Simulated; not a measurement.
**Geometry relaxation of BN3H6Cl (part 1 of 2)**

System: BN3H6Cl, multiplicity 2.
Method: UKS PBE0-D4/def2-SVP.

The input holds or restrains some coordinates. It belongs to a series of runs on one base structure; here: pulled along the bonds that form and break, towards end A. Figures and captions count atoms from 1; the log counts them from 0 in places.

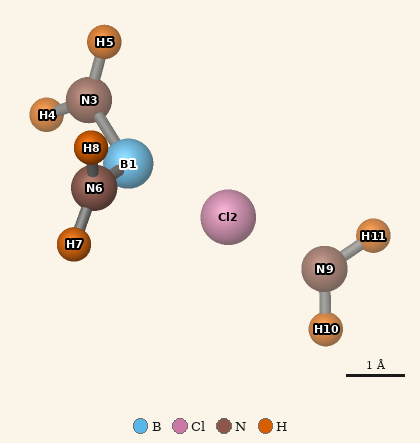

Fig. 1: The structure as given in the input (ball-and-stick view, seen at a tilt; atoms are numbered from 1 in the order of the input). Bond lengths as drawn: B–N 1.55 Å and H–N 1.06 Å.

Input file
```yaml
crystal:
  periodic: [false, false, false]
  atoms:
    - { symbol: B, position_ang: [0.0, 0.0, 0.0] }
    - { symbol: Cl, position_ang: [0.0, 0.0, 2.11] }
    - { symbol: "N", position_ang: [1.3423, 0.0, -0.775] }
    - { symbol: H, position_ang: [1.8089, -0.9179, -1.0268] }
    - { symbol: H, position_ang: [1.7937, 0.9179, -1.0532] }
    - { symbol: "N", position_ang: [-1.3423, 0.0, -0.775] }
    - { symbol: H, position_ang: [-2.0112, -0.8164, -0.6764] }
    - { symbol: H, position_ang: [-1.5914, 0.8164, -1.4036] }
    - { symbol: "N", position_ang: [0.0, 0.0, 4.14] }
    - { symbol: H, position_ang: [-0.496, -0.7725, 4.67] }
    - { symbol: H, position_ang: [0.496, 0.7725, 4.67] }
magnetization:
  spin_polarized: true
  initial_magnetization: 1
basis:
  gaussian: { orbitals: def2-SVP }
hamiltonian:
  xc: pbe0
  dispersion: d4
relax:
  f_tol: 0.15
  max_steps: 25
  restrain:
    - { distance: [1, 8], at: 2.93, k: 30.0 }
    - { distance: [0, 1], at: 1.86, k: 30.0 }
```

Machine: 4 threads of Arm Neoverse V2, 24 GiB of memory available, shared host.

Run as:
```bash
dft run input.yaml --threads 4 --pin off --max-ram 5120MiB --backend cpu --events-out ev --progress --plain --runs-dir out
```

Log
```
The last accepted step is kept in [file] (removed where the run ends without a failure and the disk answers)
Engine: dft, aarch64-unknown-linux-gnu
Functional definition: PBE0
  parameter a = 0.25
  parameter kappa = 0.804
  parameter beta = 0.06672455060314922
  exchange = (1 - a)*pbe_x(kappa = kappa, mu = beta*pi^2/3) + a*exact_x
  correlation = pbe_c(beta = beta)
1152 factors; integrals over basis functions are off by at most 2.8e-4 eV
mean field evaluation 1: about -17733.5371 eV, gradient 5.3e1 eV
mean field evaluation 2: about -17666.5899 eV, gradient 1.0e2 eV
mean field evaluation 4: about -17744.0849 eV, gradient 1.3e1 eV
mean field evaluation 8: about -17745.2067 eV, gradient 4.7e-1 eV
mean field evaluation 16: about -17745.2586 eV, gradient 7.7e-2 eV
mean field evaluation 32: about -17745.3070 eV, gradient 1.1e-5 eV
mean field -17745.30704899 eV, -652.1280058492 hartree, gradient 5.3e-6 eV, S^2 0.754613; 2 other end points of the search recorded, 0 dependent functions left out
the calculation of the forces begins
reference -17745.30708116 eV, -652.1280070316 hartree; 25, 24 occupied and 79, 80 virtual orbitals, 1152 factors
relax step   1: F+E_penalty+E_count = -17745.45573988 eV  Δ(F+E_penalty+E_count) = +0.000e0 eV  max|allowed force component| = 5.492e0 eV/Å  E_restraint = 13.08750000 eV  max|allowed force component, restraints' pulls added| = 3.999e1 eV/Å  Δτ_max = 0.0000 Å  (144 SCF iters, accepted)
  distance Cl 1 - N 8 = 2.0300 Å
  distance B 0 - Cl 1 = 2.1100 Å
these checks for a lower state are left out or cut short: starts, cluster_reference, orbital_swaps, neighbouring_geometries, increment
1152 factors; integrals over basis functions are off by at most 4.4e-4 eV
mean field -17746.85755245 eV, -652.1849858003 hartree, gradient 1.2e-5 eV, S^2 0.753534; 0 other end points of the search recorded, 0 dependent functions left out
[... from here on the field's lines of each further geometry are left out, up to the last ...]
relax step   2: F+E_penalty+E_count = -17747.00668261 eV  Δ(F+E_penalty+E_count) = -1.551e0 eV  max|allowed force component| = 4.259e0 eV/Å  E_restraint = 5.09600586 eV  max|allowed force component, restraints' pulls added| = 2.366e1 eV/Å  Δτ_max = 0.1948 Å  (67 SCF iters, accepted)
relax step   3: F+E_penalty+E_count = -17747.63988401 eV  Δ(F+E_penalty+E_count) = -6.332e-1 eV  max|allowed force component| = 3.159e0 eV/Å  E_restraint = 1.14849321 eV  max|allowed force component, restraints' pulls added| = 6.281e0 eV/Å  Δτ_max = 0.1949 Å  (58 SCF iters, accepted)
relax step   4: F+E_penalty+E_count = -17748.31986907 eV  Δ(F+E_penalty+E_count) = -6.800e-1 eV  max|allowed force component| = 3.226e0 eV/Å  E_restraint = 0.06367090 eV  max|allowed force component, restraints' pulls added| = 1.793e0 eV/Å  Δτ_max = 0.1965 Å  (43 SCF iters, accepted)
relax step   5: F+E_penalty+E_count = -17748.94105668 eV  Δ(F+E_penalty+E_count) = -6.212e-1 eV  max|allowed force component| = 2.070e0 eV/Å  E_restraint = 0.01095007 eV  max|allowed force component, restraints' pulls added| = 2.622e0 eV/Å  Δτ_max = 0.1933 Å  (42 SCF iters, accepted)
relax step   6: F+E_penalty+E_count = -17749.42017895 eV  Δ(F+E_penalty+E_count) = -4.791e-1 eV  max|allowed force component| = 1.555e0 eV/Å  E_restraint = 0.02053715 eV  max|allowed force component, restraints' pulls added| = 1.555e0 eV/Å  Δτ_max = 0.1999 Å  (42 SCF iters, accepted)
relax step   7: F+E_penalty+E_count = -17749.78683524 eV  Δ(F+E_penalty+E_count) = -3.667e-1 eV  max|allowed force component| = 7.736e-1 eV/Å  E_restraint = 0.00661081 eV  max|allowed force component, restraints' pulls added| = 7.736e-1 eV/Å  Δτ_max = 0.1998 Å  (41 SCF iters, accepted)
relax step   8: F+E_penalty+E_count = -17749.90296667 eV  Δ(F+E_penalty+E_count) = -1.161e-1 eV  max|allowed force component| = 9.121e-1 eV/Å  E_restraint = 0.00342991 eV  max|allowed force component, restraints' pulls added| = 7.407e-1 eV/Å  Δτ_max = 0.2000 Å  (36 SCF iters, accepted)
relax step   9: F+E_penalty+E_count = -17749.94410503 eV  Δ(F+E_penalty+E_count) = -4.114e-2 eV  max|allowed force component| = 1.836e0 eV/Å  E_restraint = 0.00182750 eV  max|allowed force component, restraints' pulls added| = 1.836e0 eV/Å  Δτ_max = 0.1917 Å  (39 SCF iters, accepted)
relax step  10: F+E_penalty+E_count = -17750.05428536 eV  Δ(F+E_penalty+E_count) = -1.102e-1 eV  max|allowed force component| = 1.419e0 eV/Å  E_restraint = 0.00421294 eV  max|allowed force component, restraints' pulls added| = 1.428e0 eV/Å  Δτ_max = 0.1947 Å  (36 SCF iters, accepted)
relax step  11: F+E_penalty+E_count = -17750.14882850 eV  Δ(F+E_penalty+E_count) = -9.454e-2 eV  max|allowed force component| = 9.409e-1 eV/Å  E_restraint = 0.00554135 eV  max|allowed force component, restraints' pulls added| = 9.122e-1 eV/Å  Δτ_max = 0.1946 Å  (38 SCF iters, accepted)
relax step  12: F+E_penalty+E_count = -17750.23575210 eV  Δ(F+E_penalty+E_count) = -8.692e-2 eV  max|allowed force component| = 8.793e-1 eV/Å  E_restraint = 0.00819099 eV  max|allowed force component, restraints' pulls added| = 5.804e-1 eV/Å  Δτ_max = 0.1999 Å  (36 SCF iters, accepted)
relax step  13: F+E_penalty+E_count = -17750.31386554 eV  Δ(F+E_penalty+E_count) = -7.811e-2 eV  max|allowed force component| = 7.893e-1 eV/Å  E_restraint = 0.00805593 eV  max|allowed force component, restraints' pulls added| = 2.002e-1 eV/Å  Δτ_max = 0.1998 Å  (35 SCF iters, accepted)
relax step  14: F+E_penalty+E_count = -17750.32935416 eV  Δ(F+E_penalty+E_count) = -1.549e-2 eV  max|allowed force component| = 7.953e-1 eV/Å  E_restraint = 0.00808914 eV  max|allowed force component, restraints' pulls added| = 2.889e-2 eV/Å  Δτ_max = 0.1024 Å  (36 SCF iters, accepted)
relax step  15: F+E_penalty+E_count = -17750.24330439 eV  Δ(F+E_penalty+E_count) = +8.605e-2 eV  max|allowed force component| = 1.319e0 eV/Å  E_restraint = 0.00604985 eV  max|allowed force component, restraints' pulls added| = 1.319e0 eV/Å  Δτ_max = 0.1722 Å  (37 SCF iters, rejected (line search))
the calculation of the forces begins
reference -17750.18008037 eV, -652.3070864493 hartree; 25, 24 occupied and 79, 80 virtual orbitals, 1152 factors
relax step  16: F+E_penalty+E_count = -17750.33016849 eV  Δ(F+E_penalty+E_count) = -8.143e-4 eV  max|allowed force component| = 8.030e-1 eV/Å  E_restraint = 0.00754288 eV  max|allowed force component, restraints' pulls added| = 3.318e-2 eV/Å  Δτ_max = 0.0504 Å  (37 SCF iters, accepted)
  distance Cl 1 - N 8 = 2.9356 Å
  distance B 0 - Cl 1 = 1.8383 Å
```

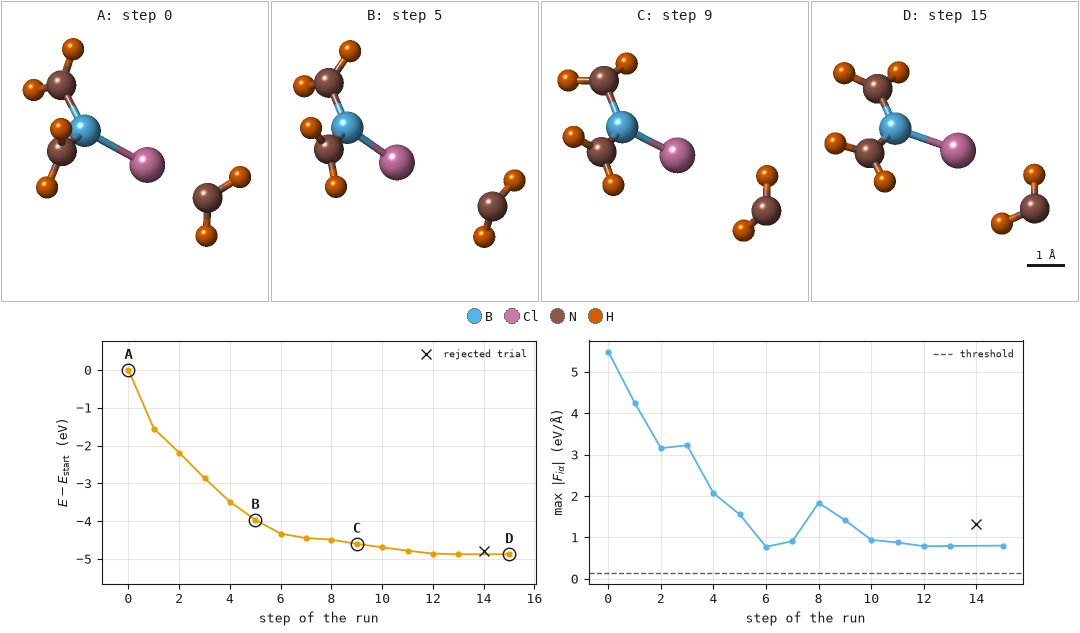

Fig. 2: Frames of the restrained relaxation (ball-and-stick view, seen at a tilt) above the curves, on which the letters mark them (the first geometry is step 0 here and step 1 in the log).

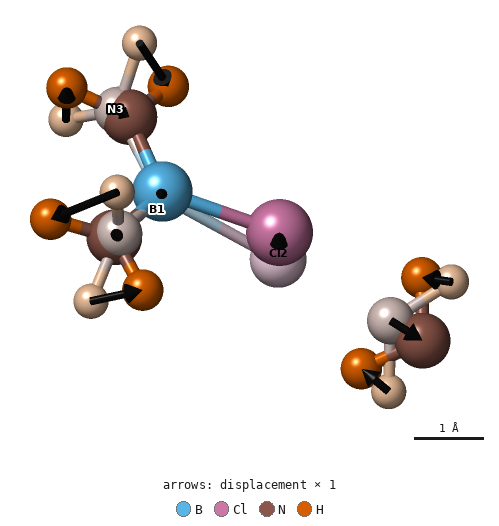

Fig. 3: Start (faint) and end (solid) with the displacements as black arrows, at true length (ball-and-stick view, seen at a tilt). The two geometries are laid on each other by the best rigid fit. H8 moves most after the best rigid fit: 1.27 Å. By element the largest moves are H 1.27 Å, Cl 0.72 Å, N 0.55 Å, B 0.14 Å. Among the contacts that change: B1–Cl2 2.110 → 1.838 Å, B1–N3 1.550 → 1.404 Å, N3–H4 1.060 → 1.010 Å, N9–H10 1.060 → 1.034 Å. Among the angles that change: H10–N9–H11 120.0° → 100.8°, N3–B1–N6 120.0° → 126.0°, H4–N3–H5 120.0° → 114.5°. After 15 geometry steps the energy has fallen by 4.874 eV. The largest force component goes from 5.5 to 0.8 eV/Å. The line search rejected the trial step at point 14 (counted from 0) and went back. (Atoms are counted from 1 in the order of the input.)

```
1152 factors; integrals over basis functions are off by at most 4.9e-4 eV
mean field -17750.18005124 eV, -652.3070853788 hartree, gradient 2.5e-5 eV, S^2 0.753129; 1 other end points of the search recorded, 0 dependent functions left out
the calculation of the forces begins
reference -17750.18008037 eV, -652.3070864493 hartree; 25, 24 occupied and 79, 80 virtual orbitals, 1152 factors
Total energy: -17750.33019762 eV, -652.3126031567 hartree
Atom 0 at    -0.052007     0.105108    -0.060760 Å, force    -0.031240     0.198309     0.643735 eV/Å
Atom 1 at    -0.199315     0.571031     1.711385 Å, force     0.056387    -0.151324    -0.803023 eV/Å
Atom 2 at     1.238366     0.079991    -0.614650 Å, force    -0.008210     0.006086     0.027649 eV/Å
Atom 3 at     1.426923    -0.133613    -1.583199 Å, force     0.003849    -0.013303    -0.011674 eV/Å
Atom 4 at     2.054346     0.320384    -0.072239 Å, force    -0.001732     0.004277    -0.001332 eV/Å
Atom 5 at    -1.245391    -0.186335    -0.738260 Å, force    -0.019824    -0.009085    -0.032123 eV/Å
Atom 6 at    -2.141368    -0.138214    -0.276486 Å, force    -0.000891     0.005398    -0.002494 eV/Å
Atom 7 at    -1.290577    -0.416815    -1.720854 Å, force     0.000033    -0.010670     0.022166 eV/Å
Atom 8 at    -0.251327     0.151753     4.616412 Å, force     0.026747    -0.033207     0.142922 eV/Å
Atom 9 at    -0.254753    -0.802157     4.218672 Å, force     0.000399     0.018863     0.007412 eV/Å
Atom 10 at     0.715102     0.448867     4.399978 Å, force    -0.025516    -0.015345     0.006761 eV/Å
Dipole moment:     0.327279    -0.328339    -0.883070 e Å
```

Trajectory as extended XYZ (Å, eV, eV/Å), 16 frames, from step=1 to step=16
```
11
Properties=species:S:1:pos:R:3:forces:R:3 step=1 energy=-17745.45574
B     0.0000    0.0000    0.0000    0.1415  -0.5317  -1.6751
Cl    0.0000    0.0000    2.1100   -0.4050  -0.2876  -5.4917
N     1.3423    0.0000   -0.7750   -1.2348   0.6826   0.8169
H     1.8089   -0.9179   -1.0268   -0.8017   1.9513   0.4172
H     1.7937    0.9179   -1.0532   -0.4955  -1.9831   0.5072
N    -1.3423    0.0000   -0.7750    1.6021  -0.1434   1.4018
H    -2.0112   -0.8164   -0.6764    0.8086   2.0198   0.1031
H    -1.5914    0.8164   -1.4036    0.4660  -1.9040   0.7890
N     0.0000    0.0000    4.1400   -1.5373   1.1366   3.6869
H    -0.4960   -0.7725    4.6700    1.5463   0.8525  -0.3016
H     0.4960    0.7725    4.6700   -0.0903  -1.7930  -0.2535
11
Properties=species:S:1:pos:R:3:forces:R:3 step=2 energy=-17747.00668
B     0.0019   -0.0056   -0.0127   -0.2029  -0.0729  -0.9778
Cl   -0.0047   -0.0031    1.9152   -0.1234  -0.3548  -4.2587
N     1.3325    0.0046   -0.7687   -1.0184   0.3770   0.6680
H     1.8010   -0.9008   -1.0227   -0.7135   1.6434   0.3005
H     1.7897    0.9031   -1.0485   -0.3845  -1.5331   0.4414
N    -1.3300   -0.0004   -0.7639    1.2921  -0.1284   0.9703
H    -2.0043   -0.7991   -0.6730    0.6453   1.6848   0.1822
H    -1.5853    0.7993   -1.3970    0.5119  -1.6880   0.5968
N    -0.0180    0.0126    4.2663   -0.4236   0.3032  -0.7180
H    -0.4886   -0.7790    4.6921    0.4188   0.2163   1.3772
H     0.5058    0.7685    4.6928   -0.0018  -0.4477   1.4180
```

The PBE0-D4/def2-SVP relaxation behind this (11 atoms in its input) took 38 s of wall time on 4 threads of Arm Neoverse V2. The machine was shared, and the program was a development build.
